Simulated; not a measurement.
# Kr²⁺: atomic calculation

The Kr²⁺ ion in the configuration [Ar] 3d10 4s2 4p4 (both spins equally filled). Computed at this level: scalar-relativistic Kohn-Sham, r2SCAN, spin-polarised, spherical densities, finite nucleus (the in-house radial solver).

## The input
```
Z 36
configuration [Ar] 3d10 4s2 4p2 4p2
relativity scalar-relativistic
functional r2scan,r2scan
spin polarised
nucleus finite rms 4.1884 fm
c 137.035999084
```

Energies in input and log are in hartree, lengths in bohr (the nuclear radius in fm).

Hardware: 1 CPU thread, shared host.

## The program's output
```
1s      1   1.0000        -522.59495943
2s      1   1.0000         -70.00248449
2p      1   3.0000         -61.92284172
3s      1   1.0000         -10.88028412
3p      1   3.0000          -8.27615950
3d      1   5.0000          -3.98383021
4s      1   1.0000          -1.72760940
4p      1   2.0000          -1.15282529
1s      2   1.0000        -522.59495943
2s      2   1.0000         -70.00248449
2p      2   3.0000         -61.92284172
3s      2   1.0000         -10.88028412
3p      2   3.0000          -8.27615950
3d      2   5.0000          -3.98383021
4s      2   1.0000          -1.72760940
4p      2   2.0000          -1.15282529
Etot -2789.2477096626517
Ekin 2853.2047078263813
Encl -6696.52572371828
Eh 1150.154302972497
Exc -96.08099674325052
err 1.2332438962214545e-06
it 12
```

## Orbitals

```tsv
orbital	occupation	energy (eV)	⟨r⟩ (bohr)	outer maximum (bohr)
1s down	1	−14220.5	0.04149	0.0271
1s up	1	−14220.5	0.04149	0.0271
2s up	1	−1904.9	0.1833	0.154
2s down	1	−1904.9	0.1833	0.154
2p up	3	−1685.0	0.1601	0.123
2p down	3	−1685.0	0.1601	0.123
3s up	1	−296.068	0.5290	0.466
3s down	1	−296.068	0.5290	0.466
3p up	3	−225.206	0.5395	0.463
3p down	3	−225.206	0.5395	0.463
3d up	5	−108.406	0.5544	0.413
3d down	5	−108.406	0.5544	0.413
4s down	1	−47.011	1.509	1.32
4s up	1	−47.011	1.509	1.32
4p up	2	−31.370	1.733	1.48
4p down	2	−31.370	1.733	1.48
```

## Slater integrals of the outer shells (hartree)

| integral | value |
| --- | --- |
| F0(4p,4p) | 0.5201 |
| F2(4p,4p) | 0.2749 |
| F0(4p,4s) | 0.5539 |
| G1(4p,4s) | 0.3728 |
| F0(4p,3d) | 0.6739 |
| F2(4p,3d) | 0.1434 |
| G1(4p,3d) | 0.0476 |
| G3(4p,3d) | 0.0442 |

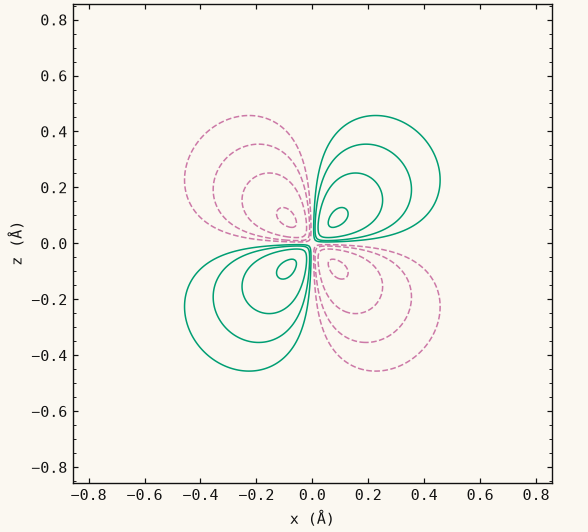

Fig. 1: The 3d(xz) orbital. In the xz plane through the nucleus, contours of ψ are drawn, solid for positive and dashed for negative values, each about twice the one before. (1 bohr = 0.529 Å.) The radial function comes from the spherical calculation and is multiplied by a real spherical harmonic; the overall sign is chosen so that the largest lobe of P(r) is positive; at the scalar-relativistic level it is the large component. It has the nodal planes xy and yz and no radial node. The maximum of P² lies at 0.413 bohr, ⟨r⟩ = 0.554 bohr, 90 % of the charge lies within 0.906 bohr, and the eigenvalue is −108.4 eV, with 10 electrons in the shell.

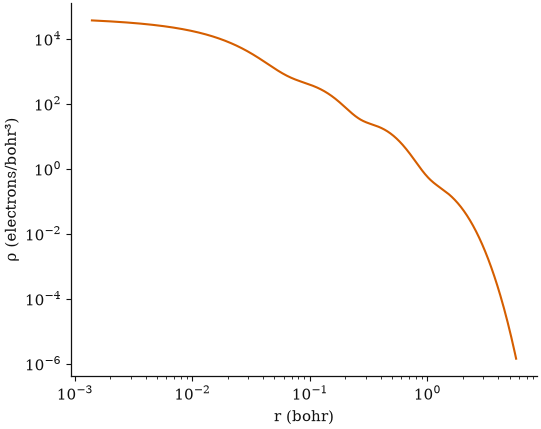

Fig. 2: The electron density ρ(r) on a logarithmic scale. The density falls from 37000 electrons/bohr³ at the inner end (r = 0.0014 bohr) to 0.001 at r = 3.47 bohr, a common measure of the size of an atom or ion. The steps in the slope mark the shells; the radial density has its minima at 0.060 and 0.27 bohr.

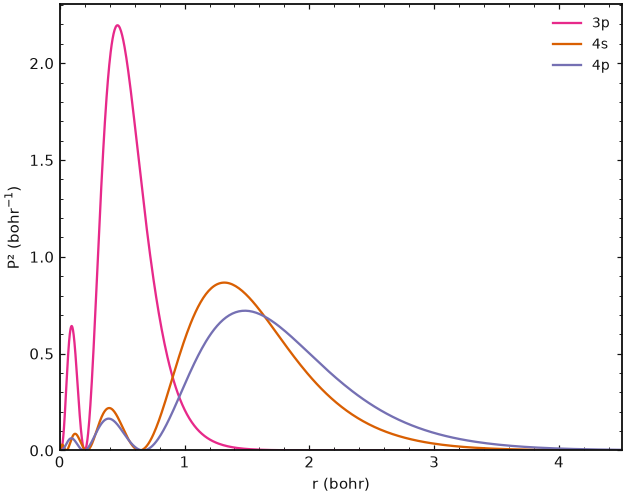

Fig. 3: The radial probability densities P² of 3p, 4s and 4p. 3p: outer maximum at 0.463 bohr, ⟨r⟩ = 0.540 bohr, 1 node, eigenvalue −225.2 eV; 4s: outer maximum at 1.32 bohr, ⟨r⟩ = 1.51 bohr, 3 nodes, eigenvalue −47.0 eV; 4p: outer maximum at 1.48 bohr, ⟨r⟩ = 1.73 bohr, 2 nodes, eigenvalue −31.4 eV.

## Key numbers

```
                       quantity               value
                        outcome           converged
                   total energy  −2789.2477 hartree
                 kinetic energy   2853.2047 hartree
        electron–nucleus energy  −6696.5257 hartree
                 Hartree energy   1150.1543 hartree
    exchange–correlation energy  −96.080997 hartree
radius at density 0.001 e/bohr³           3.47 bohr
                 SCF iterations                  12
```

The run behind this took 0.16 s of wall time on one thread (processor not recorded).
